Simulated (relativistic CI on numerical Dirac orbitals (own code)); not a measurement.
## Relativistic CI calculation for V⁴⁺

V⁴⁺. Computed at this level: Dirac-Coulomb-Breit CI, KLI orbitals optimised for each configuration, model QED (radiative potential, 1s self-energy scaled to tabulated hydrogen-like ionisation energies), valence Slater integrals scaled by 0.8, multiplet model of core-to-valence dipole absorption in a parametric crystal field (relativistic CI on numerical Dirac orbitals, in-house).

The input:
```
atom V  Z=23  charge=4  electrons=19
nucleus A=51  rms_radius_fm=3.6002
hamiltonian dirac-coulomb  breit=on  qed=on  c_scale=1
orbitals kli  potential=per-configuration
slater_scale 0.8
correlation none
mixing on
configurations
  [Ar] 3d
  [He] 2s2 2p5 3s2 3p6 3d2
end
absorption L2,3 T=10 lorentz=0.4 gauss=0.3
crystal_field Td 10Dq=-13400
```

Hardware: 1 CPU thread, shared host.

The program writes its results to a structured record and prints no log; tables and figures of this report are taken from that record.

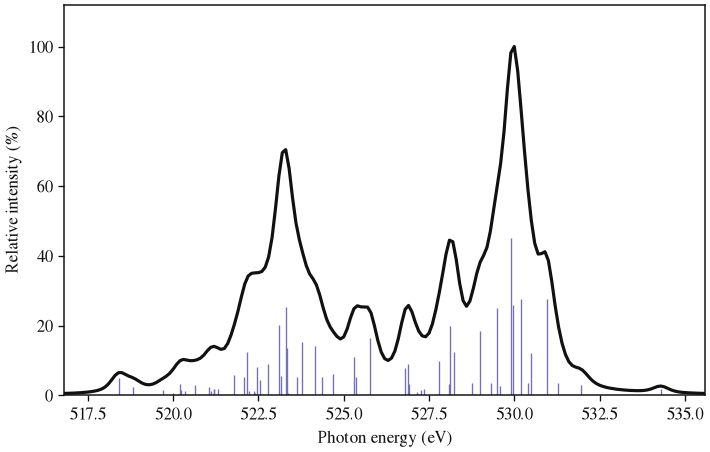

L₂,₃ X-ray absorption of V⁴⁺, [Ar] 3d, in a field of Td symmetry with 10Dq = −13,400 cm⁻¹. Sticks are the strongest transitions, on a scale of their own. Multiplet model: relativistic Dirac–Coulomb–Breit theory, one configuration a step, Slater integrals scaled by 0.8, 10 K, Voigt broadening (Lorentzian 0.4 eV, Gaussian 0.3 eV full widths), computed with a radial Dirac CI code. The main maxima lie at 521.2 eV (14), 523.3 eV (70), 525.4 eV (26), 526.9 eV (26), 528.1 eV (44), 530.0 eV (100) and 530.9 eV (41), heights in % of the largest; the centroid is at 526.6 eV. The ground state has S = 0.50.

Key numbers:

- outcome: converged

Remarks:

Limits: free-ion energies, so absolute edge positions are off by a few eV from solids.
